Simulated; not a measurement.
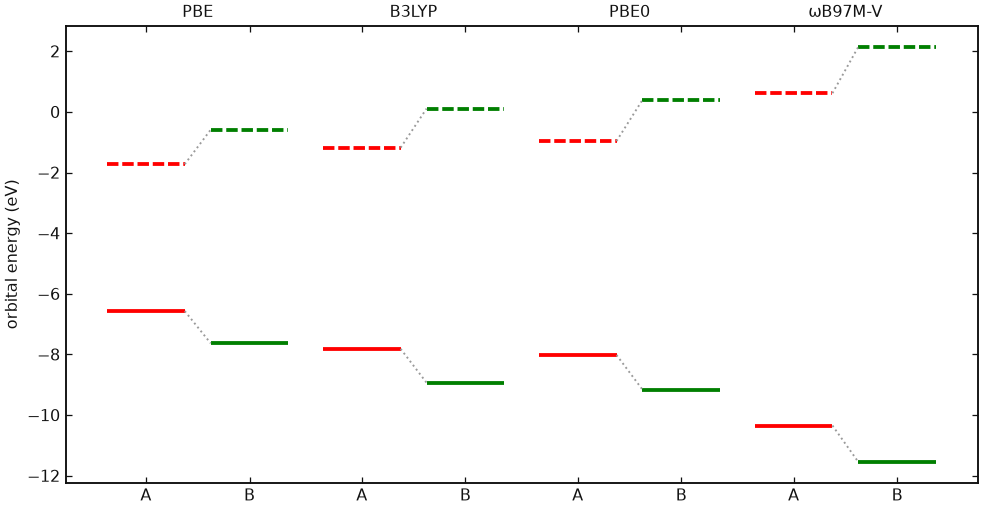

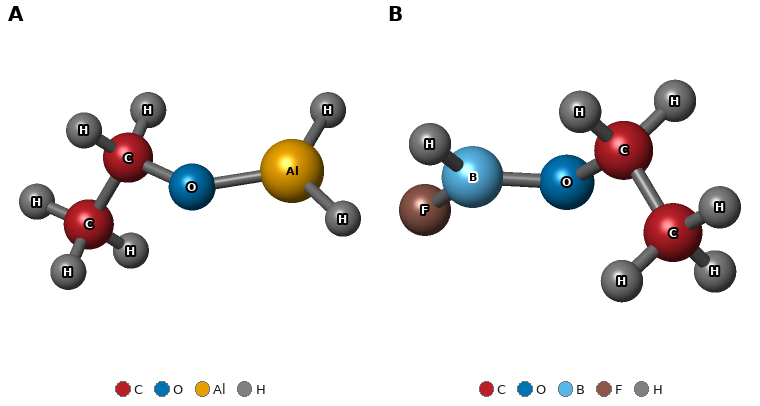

One change: A, C₂H₇AlO (SMILES CC[O][AlH2]), becomes B, C₂H₆BFO (SMILES CCOBF). AlH₂ on O is replaced by BHF (bound through B). HOMO (solid) and LUMO (dashed) computed in def2-TZVPP at PBE0-D4/def2-TZVP geometries, both minima by their frequencies, gas phase. Empty levels above zero depend strongly on the basis.

### What does the change do to HOMO and LUMO?

PBE: the HOMO falls by 1.06 eV, the LUMO rises by 1.13 eV, and the separation goes from 4.85 to 7.04 eV. B3LYP: the HOMO falls by 1.12 eV, the LUMO rises by 1.29 eV, and the separation goes from 6.64 to 9.04 eV. PBE0: the HOMO falls by 1.14 eV, the LUMO rises by 1.36 eV, and the separation goes from 7.06 to 9.55 eV. ωB97M-V: the HOMO falls by 1.20 eV, the LUMO rises by 1.53 eV, and the separation goes from 10.96 to 13.70 eV.

### Do the functionals agree on the effect?

They agree on the direction for both levels; the HOMO shift lies between −1.20 and −1.06 eV and the LUMO shift between 1.13 and 1.53 eV, while the separations themselves differ by up to 6.7 eV between functionals.

Caveats: one conformer of each flexible molecule.
